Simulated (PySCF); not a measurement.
```xyz
17

C     2.7840    0.2881    0.9594
C     1.6642    0.0694    0.5730
Si   -0.0786   -0.2286   -0.0281
Si    0.0120   -2.2716   -1.1456
Si   -1.3432   -0.2742    1.9394
Si   -0.5314    1.5980   -1.4072
O    -0.2417    2.9770   -0.5878
H     3.7651    0.4634    1.3001
H     0.4202   -3.3726   -0.2719
H    -1.3143   -2.6207   -1.6658
H     0.9261   -2.2795   -2.2893
H    -0.9730   -1.3810    2.8257
H    -1.2448    0.9510    2.7365
H    -2.7648   -0.4512    1.6218
H     0.2519    1.6044   -2.6503
H    -1.9421    1.7842   -1.7322
H     0.6035    3.1559   -0.1877
```

Geometry: GFN2-xTB.

These are results of wB97X-D/def2-SVPD, SCF density, gas phase in PySCF 2.14.0, not measurements.

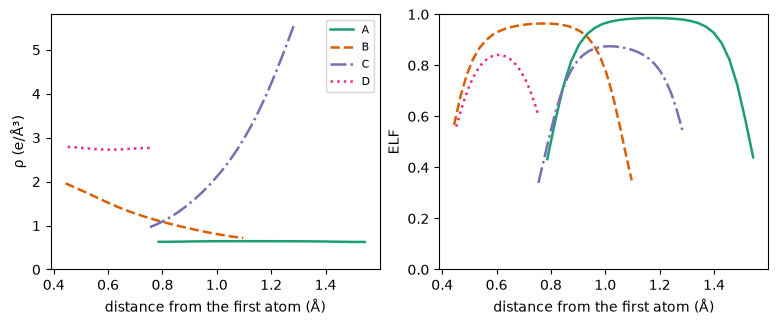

C$_{2}$H$_{10}$OSi$_{4}$. Total electron density and electron localisation function along straight lines between neighbouring atoms. The curves leave out the atomic cores.

Which curve belongs to which contact (C–C, C–Si, Si–O and Si–Si)? The first atom named is at distance zero.

Curve A: Si–Si (2.33 Å): ρ is about 0.64 e/Å³ halfway; the ELF peaks at about 1 between the atoms: a shared electron pair. Curve B: C–Si (1.87 Å): ρ at the midpoint is about 0.89 e/Å³; the ELF peaks at about 0.95 between the atoms: localised, covalent bonding. Curve C: Si–O (1.63 Å): ρ at the midpoint is about 1.1 e/Å³; the ELF peaks at about 0.85 between the atoms, as expected for a shared but strongly polarised pair. Curve D: C–C (1.20 Å): ρ at the midpoint is about 2.7 e/Å³; the ELF peaks at about 0.85 between the atoms: a multiple bond.

Run time: the TDDFT wB97X-D/def2-SVPD run behind this (17 atoms in its input) took 2.2 min of wall time on one thread of Arm Neoverse N1, with a peak memory of 1 GiB. The host was shared with other jobs, which can slow a run.
